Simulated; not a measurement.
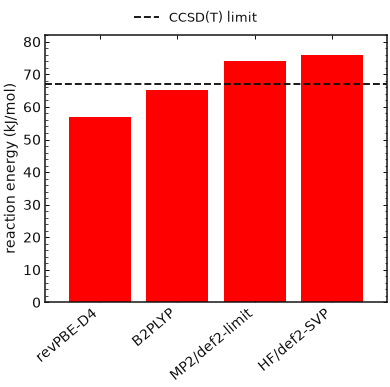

Electronic reaction energy of AlNH₃TeF ([NH2][Al]([F])[TeH]) + PH₃ (P) → AlPNH₄F ([NH2][Al]([F])[PH2]) + H₂Te ([TeH2]) (SMILES in brackets) at several levels (functionals in def2-TZVPP unless a basis is named), isolated molecules at PBE0-D4 triple-zeta geometries, minima by their frequencies, no zero-point or thermal terms. The line is frozen-core CCSD(T) at the basis limit (MP2 extrapolated from triple and quadruple zeta, plus CCSD(T) less MP2 in a smaller set). B2PLYP holds a correlation term that converges slowly with the basis, so part of the distance to the limit is basis error. No dispersion term is added to B2PLYP. The distance of HF/def2-SVP to the limit includes basis error. Core potentials past Kr.

What do zero-point energy and temperature add?

Answer. Zero-point change −4.7 kJ/mol; at 298.15 K and 1 bar the CCSD(T) limit plus thermal terms gives an enthalpy of reaction of 62.3 and a free energy of 61.1 kJ/mol (harmonic PBE0-D4 modes, ideal gas).

Which level comes closest to the line (CCSD(T) limit), and which misses most?

Answer. Closest B2PLYP (65.1 kJ/mol), against 67.0 kJ/mol; farthest revPBE-D4 (57.0 kJ/mol).

Known limits of this run: outer-core shells are correlated without core-valence functions, which makes the correlated values less sure; spin-orbit coupling is left out, and with Te it can shift these values.
